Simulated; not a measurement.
# 4 H2O + 1 Mg + 2 Cl in a periodic box: molecular dynamics, part 2 of 3

Purpose: to see how the packed molecules move, order and perhaps react. The start is relaxed first. Runs: 120 steps of 0.5 fs under a Langevin thermostat at 1500 K; 150 steps of 0.75 fs at constant energy, with velocities drawn for 1500 K. The molecules were packed at random to 1.493 g/cm³.

DFT r2SCAN+D3(BJ), plane waves, PAW, scalar-relativistic, no spin polarisation. Earlier steps stand in the parts before.

## Step 6: Frames and traces

One step in 7; energies are changes from step 0; msd is the mean square displacement from the start, the centre of mass held:

| time (fs) | T (K) | potential energy change (meV/atom) | msd H (Å²) | msd Mg (Å²) | msd Cl (Å²) | msd O (Å²) |
| --- | --- | --- | --- | --- | --- | --- |
| 0.0 | 1400 | 0.0 | 0.000 | 0.000 | 0.000 | 0.000 |
| 3.5 | 971 | 63.4 | 0.027 | 0.001 | 0.001 | 0.001 |
| 7.0 | 873 | 79.1 | 0.062 | 0.002 | 0.004 | 0.005 |
| 10.5 | 878 | 71.2 | 0.108 | 0.005 | 0.006 | 0.011 |
| 14.0 | 637 | 102.7 | 0.160 | 0.009 | 0.008 | 0.017 |
| 17.5 | 747 | 118.2 | 0.183 | 0.015 | 0.011 | 0.022 |
| 21.0 | 980 | 87.1 | 0.194 | 0.024 | 0.012 | 0.031 |
| 24.5 | 729 | 121.2 | 0.193 | 0.032 | 0.014 | 0.037 |
| 28.0 | 754 | 142.2 | 0.189 | 0.041 | 0.019 | 0.038 |
| 31.5 | 1166 | 93.5 | 0.188 | 0.050 | 0.023 | 0.037 |
| 35.0 | 1015 | 141.7 | 0.233 | 0.062 | 0.029 | 0.033 |
| 38.5 | 1111 | 141.8 | 0.300 | 0.070 | 0.035 | 0.030 |
| 42.0 | 1669 | 104.8 | 0.400 | 0.080 | 0.041 | 0.028 |
| 45.5 | 1200 | 194.0 | 0.503 | 0.090 | 0.048 | 0.028 |
| 49.0 | 1338 | 190.6 | 0.548 | 0.096 | 0.055 | 0.031 |
| 52.5 | 1679 | 159.6 | 0.603 | 0.101 | 0.063 | 0.034 |
| 56.0 | 1449 | 185.1 | 0.725 | 0.098 | 0.072 | 0.039 |
| 59.5 | 1524 | 180.3 | 0.778 | 0.085 | 0.080 | 0.042 |
| 60.0 | 1710 | 154.0 | 0.784 | 0.084 | 0.081 | 0.042 |

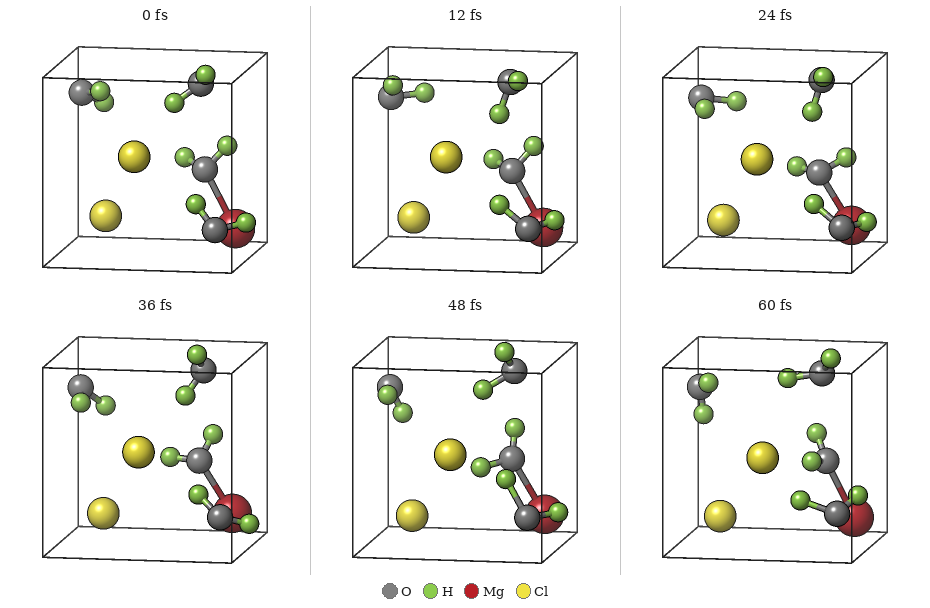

Six frames of the run, seen slightly off an axis. Each atom of the cell is drawn once. Atoms are followed across the cell's faces. Sticks are the contacts of the first frame, kept unless stretched by 40 %.

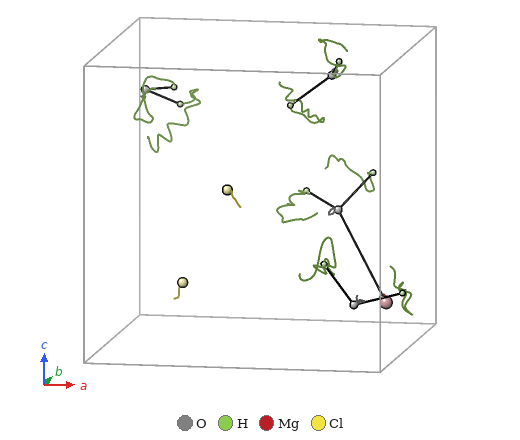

The track of every atom over the whole run, drawn from its starting place (pale balls).

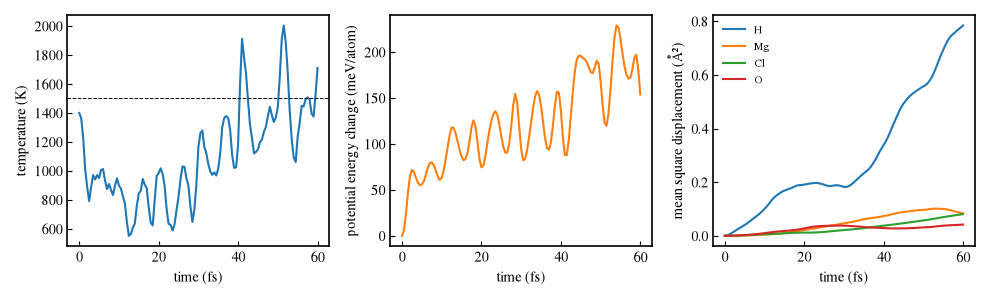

Traces against time; each panel has its own scale. The dashed line is the set temperature.

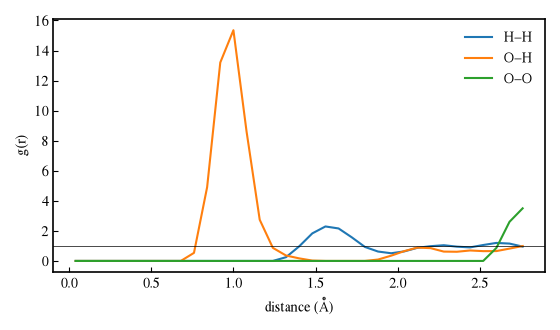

Pair distribution functions over the second half of the run, in bins of 0.08 Å, lightly smoothed, out to 2.9 Å.

First peaks of g(r) (not always the tallest), and, where a minimum follows, the mean number of second-named atoms round a first-named one up to the next minimum:

| pair | peak (Å) | height | minimum (Å) | neighbours |
| --- | --- | --- | --- | --- |
| H–H | 1.56 | 2.3 | 1.96 | 1.1 |
| O–H | 1.00 | 15.4 | 1.56 | 2.0 |

## Step 7: Frames from the trajectory

Extended XYZ, with forces in eV/Å:

```xyz
15
Lattice="5.708 0.000 0.000 0.000 5.708 0.000 0.000 0.000 5.708" Properties=species:S:1:pos:R:3:forces:R:3 pbc="T T T" time_fs=8.5 T=833 dE=1.0692
O     0.229    4.256    4.339   -3.458   -0.226   -0.045
H     0.579    3.530    4.797    1.275   -2.831    0.653
H     1.006    4.748    4.342    2.484    2.567   -0.755
O     4.094    3.273    2.390   -2.200    1.679    0.808
H     4.713    3.491    3.111    0.130    0.151   -0.361
H     3.262    3.969    2.633    2.134   -1.482   -0.491
O     5.132   -0.028    1.180    0.546    0.230    0.288
H     5.896    0.545    1.481   -0.559   -0.639   -0.646
H     4.425    0.181    1.820   -0.286   -0.001    0.209
O     4.233    2.083    5.229    0.378   -1.839   -0.788
H     3.798    1.903    4.383   -0.696    0.724   -0.319
H     4.548    1.140    5.329    0.053    1.250    0.969
Mg    4.970    3.602    0.629   -0.362    0.617    0.450
Cl    1.232    2.556    1.020    0.392   -0.092    0.049
Cl    2.678    0.020    3.280    0.170   -0.109   -0.022
15
Lattice="5.708 0.000 0.000 0.000 5.708 0.000 0.000 0.000 5.708" Properties=species:S:1:pos:R:3:forces:R:3 pbc="T T T" time_fs=17.0 T=880 dE=1.5426
O     0.228    4.268    4.295   -2.797    0.703    0.058
H     0.364    3.382    4.534    1.034   -2.295    0.140
H     1.084    4.659    4.337    1.703    1.070   -0.366
O     4.057    3.201    2.345   -1.837    1.841    1.589
H     4.703    3.634    2.963   -0.440   -0.093   -0.392
H     3.156    3.791    2.577    2.316   -1.041   -0.467
O     5.203    0.008    1.211    4.057    0.338   -2.503
H     5.911    0.801    1.326   -1.486   -1.844   -0.089
H     4.460    0.144    1.717   -2.922    1.135    2.664
O     4.250    2.057    5.261    0.741    0.812    3.381
H     4.085    2.100    4.373   -0.969   -0.591   -3.595
H     4.656    1.220    5.534   -0.203   -0.366   -0.282
Mg    4.917    3.598    0.656    0.422    1.067   -0.383
Cl    1.220    2.560    0.963    0.317   -0.343    0.316
Cl    2.712   -0.005    3.258    0.065   -0.393   -0.072
15
Lattice="5.708 0.000 0.000 0.000 5.708 0.000 0.000 0.000 5.708" Properties=species:S:1:pos:R:3:forces:R:3 pbc="T T T" time_fs=25.5 T=941 dE=1.4578
O     0.231    4.269    4.289    1.577    0.335   -0.512
H     0.522    3.359    4.089   -0.001    0.317    0.274
H     1.131    4.799    4.090   -1.953   -0.822    0.298
O     3.991    3.167    2.330    0.832   -0.650   -0.348
H     4.671    3.738    2.705    0.009    0.426    1.615
H     3.180    3.671    2.410   -0.981    0.604    0.482
O     5.270   -0.001    1.226   -1.967    2.423    1.620
H     5.938    0.844    1.284   -0.998   -1.977   -0.322
H     4.424    0.345    1.805    2.261   -1.190   -1.178
O     4.285    2.058    5.310    0.267   -1.640    0.480
H     3.988    1.889    4.431   -0.841    0.332   -1.377
H     4.451    1.104    5.573    0.121    1.348    0.370
Mg    4.885    3.638    0.702    1.325    0.647   -2.187
Cl    1.214    2.557    0.903    0.276   -0.259    0.742
Cl    2.718   -0.003    3.194    0.073    0.106    0.042
15
Lattice="5.708 0.000 0.000 0.000 5.708 0.000 0.000 0.000 5.708" Properties=species:S:1:pos:R:3:forces:R:3 pbc="T T T" time_fs=34.5 T=968 dE=2.3060
O     0.221    4.173    4.323    1.820    1.195   -3.044
H     0.471    3.258    3.982   -0.051    1.718    0.720
H     0.917    4.920    3.679   -1.867   -2.652    2.378
O     3.993    3.159    2.381    2.048    0.374    1.011
H     4.366    3.803    3.047    0.551   -0.676   -0.162
H     3.135    3.526    2.429   -2.670    0.289   -0.369
O     5.253   -0.028    1.234   -7.022   -1.444    2.574
H     5.962    0.499    1.055    3.404    2.965   -0.573
H     4.423    0.516    1.840    2.884   -2.219   -1.413
O     4.329    2.097    5.297    1.084   -0.544    2.883
H     3.833    1.919    4.550   -1.861   -0.558   -2.445
H     4.274    1.266    5.848    0.222    1.073   -1.018
Mg    4.891    3.711    0.735    1.348    0.135   -1.385
Cl    1.221    2.523    0.832    0.362    0.072    0.850
Cl    2.752   -0.018    3.133   -0.253    0.272   -0.007
15
Lattice="5.708 0.000 0.000 0.000 5.708 0.000 0.000 0.000 5.708" Properties=species:S:1:pos:R:3:forces:R:3 pbc="T T T" time_fs=43.0 T=1318 dE=2.3475
O     0.235    4.097    4.331    0.659    1.025   -3.325
H     0.246    3.132    4.096    0.573    1.264    0.143
H     0.671    4.654    3.474   -1.251   -2.098    3.353
O     4.027    3.202    2.423    2.205   -0.113    0.770
H     4.165    3.572    3.338   -0.277    0.068   -1.499
H     3.121    3.007    2.291   -2.062   -0.334   -0.048
O     5.184   -0.099    1.234   -4.237   -0.274    3.575
H     5.942    0.386    1.067    2.698    2.099   -0.340
H     4.597    0.276    2.268    0.621   -1.418   -2.865
O     4.336    2.130    5.287    0.690   -0.549    2.792
H     3.704    1.917    4.653   -2.046   -0.528   -2.084
H     4.123    1.435    5.980    0.714    0.744   -0.890
Mg    4.925    3.792    0.723    0.840   -0.789   -0.681
Cl    1.223    2.466    0.786    0.440    0.100    0.932
Cl    2.800   -0.032    3.088    0.433    0.803    0.169
15
Lattice="5.708 0.000 0.000 0.000 5.708 0.000 0.000 0.000 5.708" Properties=species:S:1:pos:R:3:forces:R:3 pbc="T T T" time_fs=51.5 T=2004 dE=1.7959
O     0.214    4.039    4.341    0.068   -0.566   -0.811
H     0.413    3.069    4.437    0.101    1.059   -0.321
H     0.485    4.285    3.422   -0.105   -0.025    1.275
O     4.091    3.263    2.427    0.824    0.634    1.614
H     3.988    3.573    3.399    0.448   -0.205   -2.592
H     3.479    2.558    2.320   -1.251   -1.268   -0.081
O     5.158   -0.178    1.294   -0.432    1.115    0.782
H     5.827    0.522    1.407    0.134    0.148    0.076
H     4.434   -0.226    2.037    0.175    1.197    0.045
O     4.334    2.121    5.239   -2.868   -0.938   -0.109
H     3.440    1.876    4.808    1.698    0.512    0.524
H     4.311    1.460    5.963    0.448   -0.018   -0.412
Mg    4.945    3.850    0.668    0.659   -2.211   -1.299
Cl    1.181    2.425    0.761    0.295   -0.149    0.877
Cl    2.834   -0.007    3.016   -0.193    0.716    0.431
15
Lattice="5.708 0.000 0.000 0.000 5.708 0.000 0.000 0.000 5.708" Properties=species:S:1:pos:R:3:forces:R:3 pbc="T T T" time_fs=60.0 T=1710 dE=2.3096
O     0.229    4.033    4.353    0.001   -2.217    6.799
H     0.650    3.134    4.636   -0.522    1.819   -1.097
H     0.298    4.235    3.501    0.572    0.957   -5.367
O     4.193    3.262    2.374   -0.395    1.364    0.699
H     3.786    3.882    3.094    0.590   -1.233   -1.772
H     3.925    2.360    2.496   -0.529   -0.677    0.496
O     5.171   -0.191    1.373   -1.528    1.642    0.394
H     5.662    0.549    1.819   -0.389   -0.973   -0.782
H     4.052   -0.140    1.732    1.861    0.719    0.726
O     4.290    2.062    5.206   -1.827   -0.785    0.894
H     3.268    1.988    5.044    2.735   -0.655    0.837
H     4.695    1.310    5.790   -1.500    1.318   -1.516
Mg    4.929    3.836    0.603    0.879   -1.457   -1.053
Cl    1.148    2.404    0.754    0.515   -0.031    0.616
Cl    2.873    0.055    2.947   -0.463    0.207    0.127
```

On run 1: Against a set 1500 K the second half averages 1340 K with a spread of 250 K (in equilibrium 15 atoms would scatter by about 316 K, over a far longer run). Over the second half H atoms stand 0.7 Å (root mean square) from where they began, and the farthest move is 1.6 Å.

## Step 8: Run 2

150 steps of 0.75 fs at constant energy, with velocities drawn for 1500 K, starting from the last frame of an earlier run, with new velocities.

File input.yaml:

```yaml
accuracy: low
crystal:
  lattice:
    - [5.708267, 0.0, 0.0]
    - [0.0, 5.708267, 0.0]
    - [0.0, 0.0, 5.708267]
  atoms:
    - { symbol: O, position: [0.04016623, 0.70652355, 0.7625236] }
    - { symbol: H, position: [0.11392906, 0.54903963, 0.81206702] }
    - { symbol: H, position: [0.05225209, 0.74185854, 0.61326966] }
    - { symbol: O, position: [0.73456416, 0.57139581, 0.41581329] }
    - { symbol: H, position: [0.66326911, 0.68009683, 0.54200763] }
    - { symbol: H, position: [0.68753065, 0.41333937, 0.43718658] }
    - { symbol: O, position: [0.90586662, -0.03339032, 0.24058038] }
    - { symbol: H, position: [0.99190156, 0.096144, 0.31874659] }
    - { symbol: H, position: [0.70989304, -0.02445389, 0.30349632] }
    - { symbol: O, position: [0.75145067, 0.36126904, 0.91205154] }
    - { symbol: H, position: [0.57247505, 0.34829732, 0.88366591] }
    - { symbol: H, position: [0.82250452, 0.22944637, 1.01438964] }
    - { symbol: Mg, position: [0.86356065, 0.67203276, 0.10557444] }
    - { symbol: Cl, position: [0.20115506, 0.42115779, 0.13202743] }
    - { symbol: Cl, position: [0.50328274, 0.00958551, 0.5163247] }
basis:
  ecutwfc: 500.0
kpoints:
  mp_grid: { grid: [1, 1, 1] }
hamiltonian:
  xc: r2scan
  dispersion: d3bj
scf:
  occupations: { method: fermi_dirac, width: 0.05 }
  lower_state_search: "off"
md:
  timestep: 0.75
  n_steps: 150
  ensemble: nve
  temperature: 1500.0
  initial_velocities: maxwell_boltzmann
  seed: 463986
```

Launch:

```sh
dft run input.yaml --threads 1 --pin off --max-ram 3072MiB --backend cpu --events-out ev --progress --plain --runs-dir out
```

Output, cut to the lines that bear on the results:

```text
Warning: md: disabling space-group detection — thermal motion breaks the input geometry's symmetry, so no spatial operation reduces the k-mesh or symmetrises the density; time reversal is kept, so that k and −k are solved as one point where they differ and the mesh holds both, and exact [...]
Warning: the engine holds no damping parameters fitted to this dispersion correction and functional, so the run takes those fitted to r2scan beside the three-body term, which d3bj leaves out (hamiltonian.dispersion, under Limitations)
settings of this run that can trade accuracy for cost: accuracy: low. Do not mix this run's numbers with those of runs without the same settings; the input reference describes each key
[...]
Warning: RAYON_NUM_THREADS=1 ignored (pool sized by the plan → 1); use --threads N
[...]
md step     8: t =     6.00 fs  T =  1817.2 K  F+E_penalty+E_count = -6501.92243456 eV  E_kin = 3.288422 eV  conserved = -6498.63401247 eV  (7 SCF iters, 3 dispersion substeps)
[...]
md step    12: t =     9.00 fs  T =  1809.4 K  F+E_penalty+E_count = -6501.91287526 eV  E_kin = 3.274442 eV  conserved = -6498.63843296 eV  (6 SCF iters, 3 dispersion substeps)
[...]
md step    15: t =    11.25 fs  T =  1668.7 K  F+E_penalty+E_count = -6501.64354003 eV  E_kin = 3.019787 eV  conserved = -6498.62375322 eV  (6 SCF iters, 3 dispersion substeps)
md step    16: t =    12.00 fs  T =  1643.9 K  F+E_penalty+E_count = -6501.60322494 eV  E_kin = 2.974787 eV  conserved = -6498.62843753 eV  (6 SCF iters, 3 dispersion substeps)
```

## Step 9: More of the same log: dynamics from the last frame of the run before

Output, continued, cut to the lines that bear on the results:

```text
md step    17: t =    12.75 fs  T =  1646.4 K  F+E_penalty+E_count = -6501.61378334 eV  E_kin = 2.979416 eV  conserved = -6498.63436775 eV  (7 SCF iters, 3 dispersion substeps)
[...]
md step    29: t =    21.75 fs  T =  1540.9 K  F+E_penalty+E_count = -6501.42163371 eV  E_kin = 2.788403 eV  conserved = -6498.63323089 eV  (7 SCF iters, 3 dispersion substeps)
[...]
  atom   7  O     -1.93997860    -0.44134438     1.82119846
  atom   8  H      1.80789182     0.23147925    -0.96289509
[...]
--- MD trajectory: 150 steps, t = 0.0 → 112.5 fs ---
  final state: T = 1351.2 K   F+E_penalty+E_count = -6501.07585691 eV   E_kin = 2.445140 eV
  conserved energy: peak-to-peak 5.350e-2 eV (3.567e-3 eV/atom) over 112.5 fs
settings of this run that can trade accuracy for cost: accuracy: low. Do not mix this run's numbers with those of runs without the same settings; the input reference describes each key
```

Run time: 24 min. Hardware: 1 thread of Arm Neoverse V1, shared host; peak memory 0.57 GiB.

(Continued in part 3 of 3.)
